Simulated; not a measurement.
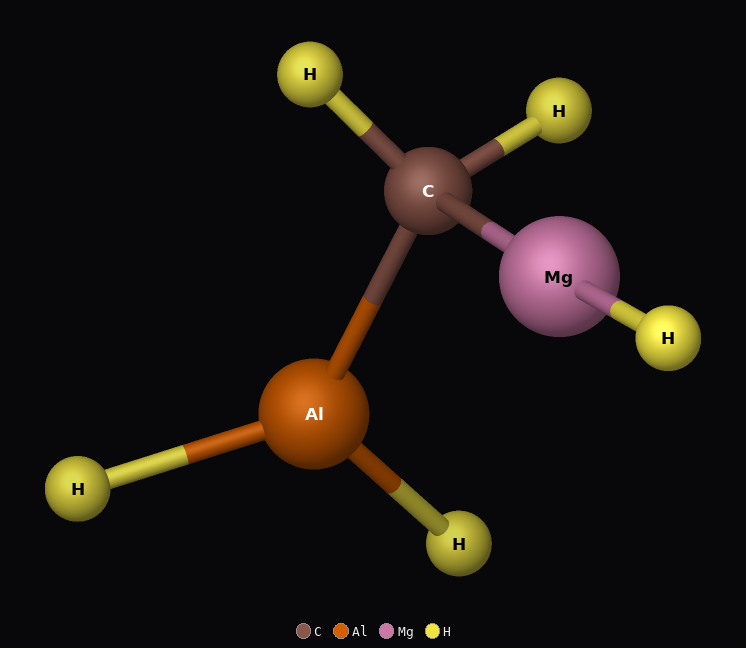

The geometry was computed by an optimisation with PBE0-D4/def2-TZVP. No frequency run is at hand to confirm it as a minimum. Level of theory: RKS PBE0-D4/def2-TZVPP.

What is the HOMO–LUMO gap?

5.77 eV.

What is the dispersion correction?

−10.7 kJ/mol.

Give the HOMO energy (Kohn–Sham orbital) at this level.

−6.94 eV.

Timing: the PBE0-D4/def2-TZVPP run behind this (8 atoms in its input) took 2.4 s (wall time) on 2 threads of Arm Neoverse V1. The host was shared with other jobs. The program was a development build.
